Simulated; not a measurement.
# Heat capacity of LiCl from its phonons

A single layer of LiCl with a square cell, 2.7 Å from its lowest to its highest nuclei, a = 3.410 Å in the plane. The phonons behind the curve were computed with LDA from force constants that density-functional perturbation theory gave on 4 × 4 × 1 wavevectors (a plane-wave cutoff of 420 eV and 8 × 8 × 1 k-points).

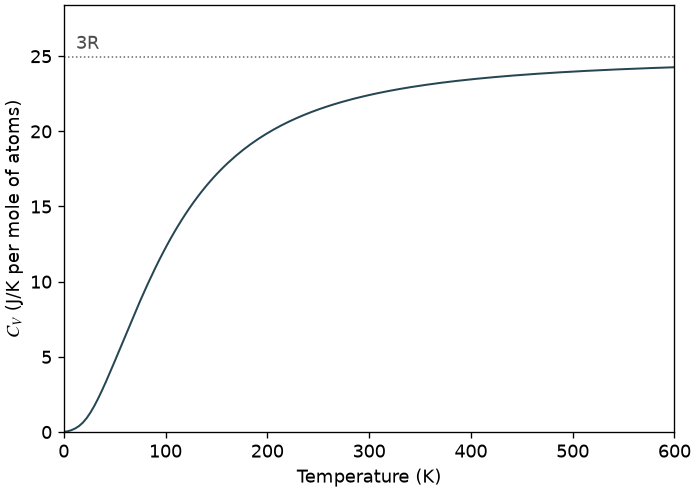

At 300 K the heat capacity is 22.4 J/K per mole of atoms, 90 % of the classical 3R = 24.9. It passes half of the classical value at 102 K. The highest phonon frequency is 444 cm⁻¹, which corresponds to 639 K: far below that temperature the stiffest modes are hardly excited. The calculation is harmonic and at constant volume, so a measured heat capacity at constant pressure lies somewhat higher at high temperature.

Measured cost: 1.7 min on 8 threads of Arm Neoverse V1, shared host (DFPT phonons, LDA, LiCl, 4 atoms, k-mesh 8×8×1, cutoff 420 eV, q-mesh 4×4×1).
